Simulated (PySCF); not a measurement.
# Zr-, Zr: excitation energies in aug-cc-pVDZ-PP with ECP28

Aim: the excitation energy of zirconium from differences of total energies, at each level of theory, and how far each lands from the tabulated value where there is one.

Program: PySCF 2.14.0. Level of theory: unrestricted determinants in a Gaussian basis, no spin-orbit coupling in the energies. These are calculated values, not measurements, unless marked.

### Step 1. What is computed

| Item | Value |
| --- | --- |
| Element | zirconium (Z = 40) |
| Basis | aug-cc-pVDZ-PP with ECP28MDF (5s5p4d2f, 54 functions) |
| Hamiltonian | a scalar-relativistic core potential |
| State 1 | Zr-: [Kr] 4d3 5s2, high-spin 4F determinant |
| State 2 | Zr: [Kr] 4d4, high-spin 5D determinant (an excited configuration) |
| State 3 | Zr: [Kr] 4d1 5s2 5p1, one real determinant (an excited configuration) |
| Needed too, but not shown | Zr [Kr] 4d2 5s2 (3F) |
| Methods | UHF, LDA, PBE, PBE0, r2SCAN, PBEsol, CAM-B3LYP, HSE06, TPSSh, MP2 |
| Core shells frozen in the correlated runs | valence: 4s2 4p6 (for Zr-) |

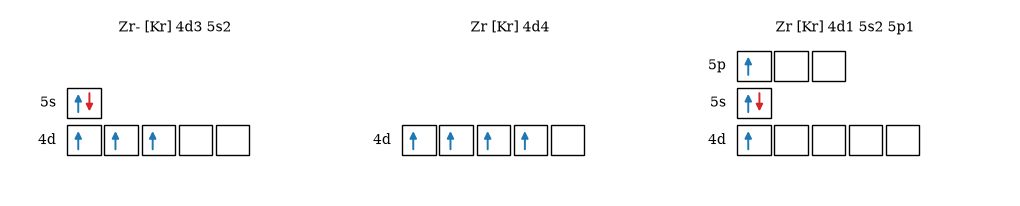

The shells outside the core, filled by Hund's rule for the drawing.

One driver process ran all states and methods and kept the integrals in memory. Each run is shown as a PySCF script that sums up its settings (the driver passes frozen orbitals as a list and adds second-order terms of double hybrids); the logs are those of the runs themselves. The driver starts from symmetry-adapted Hartree-Fock orbitals, holds the occupation by maximum overlap and uses a logarithmic radial grid for functionals, so a plain start would take other cycles.

The integrals over 54 functions and the set-up took 0.3 s of CPU time.

### Step 2. Zr-: the ladder of methods

**UHF**

input.py

```python
from pyscf import gto, scf, dft, mp, cc
import basis_set_exchange as bse
txt = bse.get_basis("aug-cc-pVDZ-PP", elements=["Zr"], fmt="nwchem", header=False)
cut = txt.index("\nECP")
mol = gto.M(atom="Zr 0 0 0", charge=-1, spin=3, symmetry="D2h",
            basis=gto.basis.parse(txt[:cut]),
            ecp={"Zr": gto.basis.parse_ecp(txt[cut:])})
mf = scf.UHF(mol)
mf.irrep_nelec = {'Ag': (2, 2), 'B1g': (1, 0), 'B2g': (1, 0), 'B3g': (1, 0), 'B1u': (1, 1), 'B2u': (1, 1), 'B3u': (1, 1)}
mf.kernel()
```

Standard output:

```text
damping factor = 0
level_shift factor = 0
DIIS = <class 'pyscf.scf.diis.CDIIS'>
diis_start_cycle = 1
diis_space = 10
diis_damp = 0
SCF conv_tol = 1e-09
SCF conv_tol_grad = None
number electrons alpha = 8  beta = 5
cycle= 1 E= -46.2948081448897  delta_E= -0.0031  |g|= 0.0143  |ddm|= 0.0467
cycle= 2 E= -46.2949101635501  delta_E= -0.000102  |g|= 0.00277  |ddm|= 0.00962
cycle= 3 E= -46.2949151336008  delta_E= -4.97e-06  |g|= 0.000291  |ddm|= 0.0116
cycle= 4 E= -46.294915440404  delta_E= -3.07e-07  |g|= 0.000168  |ddm|= 0.00241
cycle= 5 E= -46.2949155514555  delta_E= -1.11e-07  |g|= 2.83e-05  |ddm|= 0.00355
cycle= 6 E= -46.2949155601366  delta_E= -8.68e-09  |g|= 1.22e-05  |ddm|= 0.0012
cycle= 7 E= -46.2949155625091  delta_E= -2.37e-09  |g|= 4.39e-06  |ddm|= 0.000752
cycle= 8 E= -46.2949155628188  delta_E= -3.1e-10  |g|= 3.42e-07  |ddm|= 0.000318
converged SCF energy = -46.2949155628188  <S^2> = 4.137775  2S+1 = 4.1894033
```

It used 0.48 s of CPU time after the integrals (shared host).

The occupied shells:

```
shell  electrons  mean orbital energy (eV)  spread (eV)  rms radius (bohr)
 4s α          1                   -62.813            0               1.31
 4s β          1                   -60.067            0               1.31
 4p α          3                   -36.208            0               1.49
 4p β          3                   -32.416            0               1.49
 4d α          3                    -2.645            0               2.71
 5s α          1                    -2.024            0               6.75
 5s β          1                     0.183            0               6.75
```

⟨S²⟩ = 4.138, ⟨L²⟩ = 12.03.

Energies and moments cover only the electrons outside the core potential. ⟨S²⟩ = 4.14 against 3.75 shows spin contamination. At UHF the highest occupied level has a positive energy, so only the finite basis holds that electron.

**LDA**

input.py, as changed from the run before:

```diff
@@ -7,3 +7,3 @@
             ecp={"Zr": gto.basis.parse_ecp(txt[cut:])})
-mf = scf.UHF(mol)
+mf = dft.UKS(mol, xc="LDA,VWN")
 mf.irrep_nelec = {'Ag': (2, 2), 'B1g': (1, 0), 'B2g': (1, 0), 'B3g': (1, 0), 'B1u': (1, 1), 'B2u': (1, 1), 'B3u': (1, 1)}
```

Standard output:

```text
damping factor = 0
level_shift factor = 0
DIIS = <class 'pyscf.scf.diis.CDIIS'>
diis_start_cycle = 1
diis_space = 10
diis_damp = 0
SCF conv_tol = 1e-09
SCF conv_tol_grad = None
number electrons alpha = 8  beta = 5
XC functionals = LDA,VWN
    P. A. M. Dirac.,  Math. Proc. Cambridge Philos. Soc. 26, 376 (1930)
    F. Bloch.,  Z. Phys. 57, 545 (1929)
    S. H. Vosko, L. Wilk, and M. Nusair.,  Can. J. Phys. 58, 1200 (1980)
cycle= 1 E= -46.6512580042543  delta_E= -0.0208  |g|= 0.0327  |ddm|= 1.42
cycle= 2 E= -46.652277373885  delta_E= -0.00102  |g|= 0.0126  |ddm|= 0.488
cycle= 3 E= -46.6523998218344  delta_E= -0.000122  |g|= 0.00225  |ddm|= 0.155
cycle= 4 E= -46.6523775069673  delta_E= 2.23e-05  |g|= 0.00449  |ddm|= 0.0251
cycle= 5 E= -46.652406593022  delta_E= -2.91e-05  |g|= 4.9e-05  |ddm|= 0.0149
cycle= 6 E= -46.6524065954073  delta_E= -2.39e-09  |g|= 9.96e-07  |ddm|= 0.000356
cycle= 7 E= -46.6524065954085  delta_E= -1.22e-12  |g|= 1.25e-07  |ddm|= 7.67e-06
converged SCF energy = -46.6524065954085  <S^2> = 3.7795124  2S+1 = 4.0147291
```

CPU time 0.51 s on a shared host, the integrals not counted.

Energies and moments cover only the electrons outside the core potential. At LDA the highest occupied level has a positive energy, so only the finite basis holds that electron; in a density functional this comes from self-interaction and does not mean that the real anion is unbound.

**PBE**

input.py, as changed from the run before:

```diff
@@ -7,3 +7,3 @@
             ecp={"Zr": gto.basis.parse_ecp(txt[cut:])})
-mf = dft.UKS(mol, xc="LDA,VWN")
+mf = dft.UKS(mol, xc="PBE")
 mf.irrep_nelec = {'Ag': (2, 2), 'B1g': (1, 0), 'B2g': (1, 0), 'B3g': (1, 0), 'B1u': (1, 1), 'B2u': (1, 1), 'B3u': (1, 1)}
```

Standard output:

```text
damping factor = 0
level_shift factor = 0
DIIS = <class 'pyscf.scf.diis.CDIIS'>
diis_start_cycle = 1
diis_space = 10
diis_damp = 0
SCF conv_tol = 1e-09
SCF conv_tol_grad = None
number electrons alpha = 8  beta = 5
XC functionals = PBE
    J. P. Perdew, K. Burke, and M. Ernzerhof.,  Phys. Rev. Lett. 77, 3865 (1996)
    J. P. Perdew, K. Burke, and M. Ernzerhof.,  Phys. Rev. Lett. 78, 1396 (1997)
    J. P. Perdew, K. Burke, and M. Ernzerhof.,  Phys. Rev. Lett. 77, 3865 (1996)
    J. P. Perdew, K. Burke, and M. Ernzerhof.,  Phys. Rev. Lett. 78, 1396 (1997)
cycle= 1 E= -46.7805921127233  delta_E= -0.0172  |g|= 0.0193  |ddm|= 1.34
cycle= 2 E= -46.7752197207206  delta_E= 0.00537  |g|= 0.0704  |ddm|= 0.348
cycle= 3 E= -46.7816164171654  delta_E= -0.0064  |g|= 0.0164  |ddm|= 0.191
cycle= 4 E= -46.78204561592  delta_E= -0.000429  |g|= 0.000918  |ddm|= 0.08
cycle= 5 E= -46.7820489872507  delta_E= -3.37e-06  |g|= 0.000144  |ddm|= 0.0127
cycle= 6 E= -46.7820490118566  delta_E= -2.46e-08  |g|= 1.32e-05  |ddm|= 0.000665
cycle= 7 E= -46.7820490122259  delta_E= -3.69e-10  |g|= 1.69e-06  |ddm|= 7.39e-05
converged SCF energy = -46.7820490122259  <S^2> = 3.7798132  2S+1 = 4.0148789
```

It used 0.88 s of CPU time after the integrals (shared host).

Energies and moments cover only the electrons outside the core potential. At PBE the highest occupied level has a positive energy, so only the finite basis holds that electron; in a density functional this comes from self-interaction and does not mean that the real anion is unbound.

**PBE0**

input.py, as changed from the run before:

```diff
@@ -7,3 +7,3 @@
             ecp={"Zr": gto.basis.parse_ecp(txt[cut:])})
-mf = dft.UKS(mol, xc="PBE")
+mf = dft.UKS(mol, xc="PBE0")
 mf.irrep_nelec = {'Ag': (2, 2), 'B1g': (1, 0), 'B2g': (1, 0), 'B3g': (1, 0), 'B1u': (1, 1), 'B2u': (1, 1), 'B3u': (1, 1)}
```

Standard output:

```text
damping factor = 0
level_shift factor = 0
DIIS = <class 'pyscf.scf.diis.CDIIS'>
diis_start_cycle = 1
diis_space = 10
diis_damp = 0
SCF conv_tol = 1e-09
SCF conv_tol_grad = None
number electrons alpha = 8  beta = 5
XC functionals = PBE0
    C. Adamo and V. Barone.,  J. Chem. Phys. 110, 6158 (1999)
    M. Ernzerhof and G. E. Scuseria.,  J. Chem. Phys. 110, 5029 (1999)
cycle= 1 E= -46.7575345082045  delta_E= -0.0102  |g|= 0.0202  |ddm|= 0.917
cycle= 2 E= -46.7590575691223  delta_E= -0.00152  |g|= 0.0279  |ddm|= 0.261
cycle= 3 E= -46.7598481445064  delta_E= -0.000791  |g|= 0.00599  |ddm|= 0.152
cycle= 4 E= -46.7601769009585  delta_E= -0.000329  |g|= 0.000937  |ddm|= 0.183
cycle= 5 E= -46.7601835391535  delta_E= -6.64e-06  |g|= 0.000378  |ddm|= 0.0211
cycle= 6 E= -46.7601838776129  delta_E= -3.38e-07  |g|= 5.48e-05  |ddm|= 0.00337
cycle= 7 E= -46.7601838835562  delta_E= -5.94e-09  |g|= 7.09e-06  |ddm|= 0.000348
cycle= 8 E= -46.7601838836635  delta_E= -1.07e-10  |g|= 8.49e-07  |ddm|= 6.61e-05
converged SCF energy = -46.7601838836635  <S^2> = 3.7947707  2S+1 = 4.0223231
```

CPU time 1.1 s on a shared host, the integrals not counted.

Energies and moments cover only the electrons outside the core potential. At PBE0 the highest occupied level has a positive energy, so only the finite basis holds that electron; in a density functional this comes from self-interaction and does not mean that the real anion is unbound.

**r2SCAN**

input.py, as changed from the run before:

```diff
@@ -7,3 +7,3 @@
             ecp={"Zr": gto.basis.parse_ecp(txt[cut:])})
-mf = dft.UKS(mol, xc="PBE0")
+mf = dft.UKS(mol, xc="R2SCAN")
 mf.irrep_nelec = {'Ag': (2, 2), 'B1g': (1, 0), 'B2g': (1, 0), 'B3g': (1, 0), 'B1u': (1, 1), 'B2u': (1, 1), 'B3u': (1, 1)}
```

Standard output:

```text
damping factor = 0
level_shift factor = 0
DIIS = <class 'pyscf.scf.diis.CDIIS'>
diis_start_cycle = 1
diis_space = 10
diis_damp = 0
SCF conv_tol = 1e-09
SCF conv_tol_grad = None
number electrons alpha = 8  beta = 5
XC functionals = R2SCAN
    J. W. Furness, A. D. Kaplan, J. Ning, J. P. Perdew, and J. Sun.,  J. Phys. Chem. Lett. 11, 8208-8215 (2020)
    J. W. Furness, A. D. Kaplan, J. Ning, J. P. Perdew, and J. Sun.,  J. Phys. Chem. Lett. 11, 9248-9248 (2020)
    J. W. Furness, A. D. Kaplan, J. Ning, J. P. Perdew, and J. Sun.,  J. Phys. Chem. Lett. 11, 8208-8215 (2020)
    J. W. Furness, A. D. Kaplan, J. Ning, J. P. Perdew, and J. Sun.,  J. Phys. Chem. Lett. 11, 9248-9248 (2020)
cycle= 1 E= -46.7943629539318  delta_E= -0.00899  |g|= 0.011  |ddm|= 0.922
cycle= 2 E= -46.795024470826  delta_E= -0.000662  |g|= 0.00778  |ddm|= 0.273
cycle= 3 E= -46.795092248468  delta_E= -6.78e-05  |g|= 0.00639  |ddm|= 0.108
cycle= 4 E= -46.7951658388021  delta_E= -7.36e-05  |g|= 0.00052  |ddm|= 0.0434
cycle= 5 E= -46.7951677878774  delta_E= -1.95e-06  |g|= 8.47e-05  |ddm|= 0.0137
cycle= 6 E= -46.795167845049  delta_E= -5.72e-08  |g|= 6.22e-06  |ddm|= 0.00315
cycle= 7 E= -46.7951678451964  delta_E= -1.47e-10  |g|= 1.02e-06  |ddm|= 0.000131
converged SCF energy = -46.7951678451964  <S^2> = 3.8997602  2S+1 = 4.074192
```

It used 1.7 s of CPU time after the integrals (shared host).

Energies and moments cover only the electrons outside the core potential. ⟨S²⟩ = 3.90 against 3.75 shows spin contamination. At r2SCAN the highest occupied level has a positive energy, so only the finite basis holds that electron; in a density functional this comes from self-interaction and does not mean that the real anion is unbound.

**PBEsol**

input.py, as changed from the run before:

```diff
@@ -7,3 +7,3 @@
             ecp={"Zr": gto.basis.parse_ecp(txt[cut:])})
-mf = dft.UKS(mol, xc="R2SCAN")
+mf = dft.UKS(mol, xc="PBEsol")
 mf.irrep_nelec = {'Ag': (2, 2), 'B1g': (1, 0), 'B2g': (1, 0), 'B3g': (1, 0), 'B1u': (1, 1), 'B2u': (1, 1), 'B3u': (1, 1)}
```

Standard output:

```text
damping factor = 0
level_shift factor = 0
DIIS = <class 'pyscf.scf.diis.CDIIS'>
diis_start_cycle = 1
diis_space = 10
diis_damp = 0
SCF conv_tol = 1e-09
SCF conv_tol_grad = None
number electrons alpha = 8  beta = 5
XC functionals = PBEsol
    J. P. Perdew, A. Ruzsinszky, G. I. Csonka, O. A. Vydrov, G. E. Scuseria, L. A. Constantin, X. Zhou, and K. Burke.,  Phys. Rev. Lett. 100, 136406 (2008)
    J. P. Perdew, A. Ruzsinszky, G. I. Csonka, O. A. Vydrov, G. E. Scuseria, L. A. Constantin, X. Zhou, and K. Burke.,  Phys. Rev. Lett. 100, 136406 (2008)
cycle= 1 E= -46.685411349719  delta_E= -0.0165  |g|= 0.0213  |ddm|= 1.22
cycle= 2 E= -46.6863481776093  delta_E= -0.000937  |g|= 0.00583  |ddm|= 0.37
cycle= 3 E= -46.6861571818649  delta_E= 0.000191  |g|= 0.0155  |ddm|= 0.115
cycle= 4 E= -46.6864926526696  delta_E= -0.000335  |g|= 0.0012  |ddm|= 0.0527
cycle= 5 E= -46.6864995235294  delta_E= -6.87e-06  |g|= 0.000321  |ddm|= 0.0264
cycle= 6 E= -46.686499696802  delta_E= -1.73e-07  |g|= 4.85e-06  |ddm|= 0.00114
cycle= 7 E= -46.6864996968643  delta_E= -6.24e-11  |g|= 3.17e-07  |ddm|= 4.8e-05
converged SCF energy = -46.6864996968643  <S^2> = 3.7851565  2S+1 = 4.0175398
```

It used 0.93 s of CPU time after the integrals (shared host).

Energies and moments cover only the electrons outside the core potential. At PBEsol the highest occupied level has a positive energy, so only the finite basis holds that electron; in a density functional this comes from self-interaction and does not mean that the real anion is unbound.

**CAM-B3LYP**

input.py, as changed from the run before:

```diff
@@ -7,3 +7,3 @@
             ecp={"Zr": gto.basis.parse_ecp(txt[cut:])})
-mf = dft.UKS(mol, xc="PBEsol")
+mf = dft.UKS(mol, xc="CAMB3LYP")
 mf.irrep_nelec = {'Ag': (2, 2), 'B1g': (1, 0), 'B2g': (1, 0), 'B3g': (1, 0), 'B1u': (1, 1), 'B2u': (1, 1), 'B3u': (1, 1)}
```

Standard output:

```text
damping factor = 0
level_shift factor = 0
DIIS = <class 'pyscf.scf.diis.CDIIS'>
diis_start_cycle = 1
diis_space = 10
diis_damp = 0
SCF conv_tol = 1e-09
SCF conv_tol_grad = None
number electrons alpha = 8  beta = 5
XC functionals = CAMB3LYP
    T. Yanai, D. P. Tew, and N. C. Handy.,  Chem. Phys. Lett. 393, 51 (2004)
cycle= 1 E= -46.7201858048214  delta_E= -0.0109  |g|= 0.0223  |ddm|= 0.86
cycle= 2 E= -46.7229255349822  delta_E= -0.00274  |g|= 0.0177  |ddm|= 0.297
cycle= 3 E= -46.7236421461248  delta_E= -0.000717  |g|= 0.00746  |ddm|= 0.157
cycle= 4 E= -46.7244017105712  delta_E= -0.00076  |g|= 0.00208  |ddm|= 0.223
cycle= 5 E= -46.7244293499407  delta_E= -2.76e-05  |g|= 0.000841  |ddm|= 0.0372
cycle= 6 E= -46.7244311798363  delta_E= -1.83e-06  |g|= 8.95e-05  |ddm|= 0.00851
cycle= 7 E= -46.7244312454762  delta_E= -6.56e-08  |g|= 2.26e-05  |ddm|= 0.00125
cycle= 8 E= -46.7244312499329  delta_E= -4.46e-09  |g|= 3.06e-06  |ddm|= 0.000462
cycle= 9 E= -46.7244312500361  delta_E= -1.03e-10  |g|= 8.68e-07  |ddm|= 6.26e-05
converged SCF energy = -46.7244312500361  <S^2> = 3.779419  2S+1 = 4.0146826
```

It used 1.5 s of CPU time after the integrals (shared host).

**HSE06**

input.py, as changed from the run before:

```diff
@@ -7,3 +7,3 @@
             ecp={"Zr": gto.basis.parse_ecp(txt[cut:])})
-mf = dft.UKS(mol, xc="CAMB3LYP")
+mf = dft.UKS(mol, xc="HSE06")
 mf.irrep_nelec = {'Ag': (2, 2), 'B1g': (1, 0), 'B2g': (1, 0), 'B3g': (1, 0), 'B1u': (1, 1), 'B2u': (1, 1), 'B3u': (1, 1)}
```

Standard output:

```text
damping factor = 0
level_shift factor = 0
DIIS = <class 'pyscf.scf.diis.CDIIS'>
diis_start_cycle = 1
diis_space = 10
diis_damp = 0
SCF conv_tol = 1e-09
SCF conv_tol_grad = None
number electrons alpha = 8  beta = 5
XC functionals = HSE06
    J. Heyd, G. E. Scuseria, and M. Ernzerhof.,  J. Chem. Phys. 118, 8207 (2003)
    J. Heyd, G. E. Scuseria, and M. Ernzerhof.,  J. Chem. Phys. 124, 219906 (2006)
    A. V. Krukau, O. A. Vydrov, A. F. Izmaylov, and G. E. Scuseria.,  J. Chem. Phys. 125, 224106 (2006)
cycle= 1 E= -46.7593345183294  delta_E= -0.0115  |g|= 0.0242  |ddm|=  1.2
cycle= 2 E= -46.7576338597499  delta_E= 0.0017  |g|= 0.0556  |ddm|= 0.242
cycle= 3 E= -46.7611601593037  delta_E= -0.00353  |g|= 0.00861  |ddm|= 0.204
cycle= 4 E= -46.7613027444794  delta_E= -0.000143  |g|= 0.000854  |ddm|= 0.0885
cycle= 5 E= -46.7613085039022  delta_E= -5.76e-06  |g|= 0.000181  |ddm|= 0.0199
cycle= 6 E= -46.7613085596158  delta_E= -5.57e-08  |g|= 1.13e-05  |ddm|= 0.000695
cycle= 7 E= -46.7613085598659  delta_E= -2.5e-10  |g|= 1.06e-06  |ddm|= 6.36e-05
converged SCF energy = -46.7613085598659  <S^2> = 3.7912678  2S+1 = 4.020581
```

It used 1.6 s of CPU time after the integrals (shared host).

Energies and moments cover only the electrons outside the core potential. At HSE06 the highest occupied level has a positive energy, so only the finite basis holds that electron; in a density functional this comes from self-interaction and does not mean that the real anion is unbound.

**TPSSh**

input.py, as changed from the run before:

```diff
@@ -7,3 +7,3 @@
             ecp={"Zr": gto.basis.parse_ecp(txt[cut:])})
-mf = dft.UKS(mol, xc="HSE06")
+mf = dft.UKS(mol, xc="TPSSH")
 mf.irrep_nelec = {'Ag': (2, 2), 'B1g': (1, 0), 'B2g': (1, 0), 'B3g': (1, 0), 'B1u': (1, 1), 'B2u': (1, 1), 'B3u': (1, 1)}
```

Standard output:

```text
damping factor = 0
level_shift factor = 0
DIIS = <class 'pyscf.scf.diis.CDIIS'>
diis_start_cycle = 1
diis_space = 10
diis_damp = 0
SCF conv_tol = 1e-09
SCF conv_tol_grad = None
number electrons alpha = 8  beta = 5
XC functionals = TPSSH
    V. N. Staroverov, G. E. Scuseria, J. Tao, and J. P. Perdew.,  J. Chem. Phys. 119, 12129 (2003)
cycle= 1 E= -46.7535843538084  delta_E= -0.0113  |g|= 0.0151  |ddm|= 0.867
cycle= 2 E= -46.7555460677305  delta_E= -0.00196  |g|= 0.0168  |ddm|= 0.412
cycle= 3 E= -46.7560114072044  delta_E= -0.000465  |g|= 0.00553  |ddm|= 0.138
cycle= 4 E= -46.7563797219653  delta_E= -0.000368  |g|= 0.00152  |ddm|= 0.223
cycle= 5 E= -46.7563831119114  delta_E= -3.39e-06  |g|= 0.000159  |ddm|= 0.0147
cycle= 6 E= -46.7563834379397  delta_E= -3.26e-07  |g|= 1.69e-05  |ddm|= 0.00555
cycle= 7 E= -46.7563834381253  delta_E= -1.86e-10  |g|= 1.09e-05  |ddm|= 0.000187
converged SCF energy = -46.7563834381253  <S^2> = 3.7908103  2S+1 = 4.0203534
```

It used 2 s of CPU time after the integrals (shared host).

Energies and moments cover only the electrons outside the core potential. At TPSSh the highest occupied level has a positive energy, so only the finite basis holds that electron; in a density functional this comes from self-interaction and does not mean that the real anion is unbound.

(Continued in part 2 of 4.)
